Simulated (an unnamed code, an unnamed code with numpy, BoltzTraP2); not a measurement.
## Ca2TeSe (invented, CuAu-ordered zincblende type): Seebeck coefficient, 600 K against p-type doping, fitted and tested on a withheld row

System: Ca2TeSe (invented, CuAu-ordered zincblende type), 1 Se, 1 Te and 2 Ca in the cell, space group P-4m2. Cell as run: a = 4.811, b = 4.811, c = 6.632 Å, angles 90.0, 90.0, 90.0°, 4 atoms. From the study “Band extrema and thermoelectric coefficients of Ca2TeSe (invented, CuAu-ordered zincblende type)”.

Method: DFT PBEsol, scalar-relativistic, plane waves, PAW (unnamed code). Settings shared by all rows: cutoff 420 eV. Semilocal functionals usually give gaps that are too small, and light masses that are too light along with them. Spin–orbit coupling is left out, which can shift and split bands of the heavier elements. The structure was built on a prototype and is not known to exist; its stability against other structures was not tested.

Boltzmann transport in rigid bands with a constant relaxation time, without phonon drag. Mean of the diagonal.

Computed values, one withheld:

| p-type doping (cm⁻³) | Seebeck coefficient, 600 K (μV/K) |
| --- | --- |
| 1.000e17 | 1014.0 |
| 1.000e18 | 815.6 |
| 3.000e18 | 720.9 |
| 1.000e19 | 617.2 |
| 3.000e19 | ? |
| 1.000e20 | 419.5 |
| 3.000e20 | 326.4 |
| 1.000e21 | 227.8 |

Choose a law, fit it, and give the withheld Seebeck coefficient, 600 K (p-type doping = 3.000e19 cm⁻³).

**Law.** For a non-degenerate semiconductor the Seebeck coefficient moves by (k/e) ln 10 = 198 μV/K for each decade of carriers, a straight line in log10 n. Only rows with |S| over 200 μV/K (a picked bound, near the onset of degeneracy) and past any maximum of |S| are used. In symbols, S = c0 + c1 log10 n, with Seebeck coefficient, 600 K in μV/K.

**Fit.** Least squares on 7 rows: the means are 19.1363 for log10 n and 591.629 for the value; the sums about the means are Sxx = 12.325 and Sxy = -2427.85. So c1 = Sxy/Sxx = -196.985 and c0 = 591.629 − c1 × 19.1363 = 4361.19.

| p-type doping (cm⁻³) | log10 n | computed | fit | computed − fit |
| --- | --- | --- | --- | --- |
| 1.000e17 | 17 | 1014.0 | 1012.44 | 1.56 |
| 1.000e18 | 18 | 815.6 | 815.46 | 0.14 |
| 3.000e18 | 18.477 | 720.9 | 721.50 | -0.60 |
| 1.000e19 | 19 | 617.2 | 618.47 | -1.27 |
| 1.000e20 | 20 | 419.5 | 421.49 | -1.99 |
| 3.000e20 | 20.477 | 326.4 | 327.53 | -1.13 |
| 1.000e21 | 21 | 227.8 | 224.50 | 3.30 |

The slope is -197 μV/K a decade, 99 % of the non-degenerate 198.

**Prediction.** At p-type doping = 3.000e19 cm⁻³, log10 n = 19.477, so the law predicts 524.51 μV/K. The computed value is 522.7 μV/K, 1.81 below the prediction (0.3 % of it). The row lies between fitted rows, so this is an interpolation. The miss is about equal to the rms residual of the fit, 1.71.

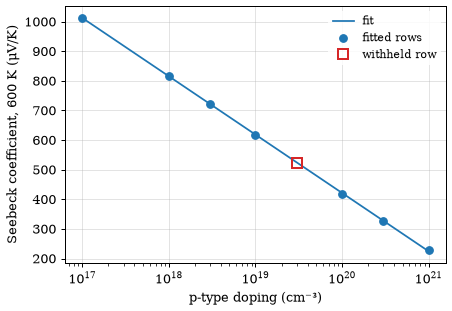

The rows, the fitted law and the withheld row.

Wall times in the study that this comes from, which may hold more runs than are used here (unnamed code, PBEsol, Ca2TeSe, 4 atoms, cutoff 420 eV), all on 2 threads of Arm Neoverse V2, shared host:

| run | k-mesh | dense mesh | runs | wall time |
| --- | --- | --- | --- | --- |
| SCF | 4×4×4 | – | 1 | 4.2 s |
| cell relaxation | 4×4×4 | – | 1 | 23 s |
| cell relaxation | 6×6×4 | – | 3 | 22 to 47 s each |
| SCF, dense-mesh levels and bands, from a saved state | 6×6×4 | 12×12×10 | 1 | 52 s |
| SCF and states at listed k-points, from a saved state | 6×6×4 | – | 1 | 56 s |

[Hosts, paths, dates, database ids (printed as entryN), source tags and the programs' standing remarks are cut or masked in the printed files.]
